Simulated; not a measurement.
# N on Ta(110): the work function

The potential energy of an electron, averaged over planes parallel to the surface, for a clean slab of Ta(110) and one with N on its upper face (PBE). Zero is each slab's Fermi level.

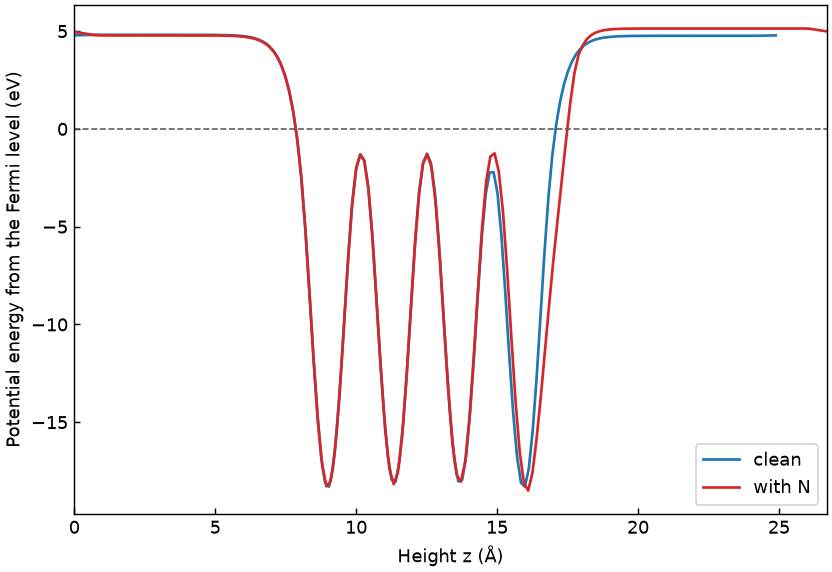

There is one N atom to 15.5 Å² of surface. N raises the work function of the covered face from 4.76 to 5.14 eV; the bare lower face of the same slab stays at 4.78 eV. A rise means that the layer carries a dipole with its negative end outwards, of 0.03 e Å for each adsorbate. The slopes at the cell's edges are the counter-step of the dipole correction.

Values given without a source come from calculations.

Wall times of the underlying runs (PBE, cutoff 420 eV), all on 4 threads of Arm Neoverse V1, shared host:

| run | formula | atoms | k-mesh | wall time |
| --- | --- | --- | --- | --- |
| relaxation of atoms | Ta | 4 | 12×12×1 | 20 s |
| relaxation of atoms and DOS | Ta8N | 18 | 6×6×1 | 10 min |
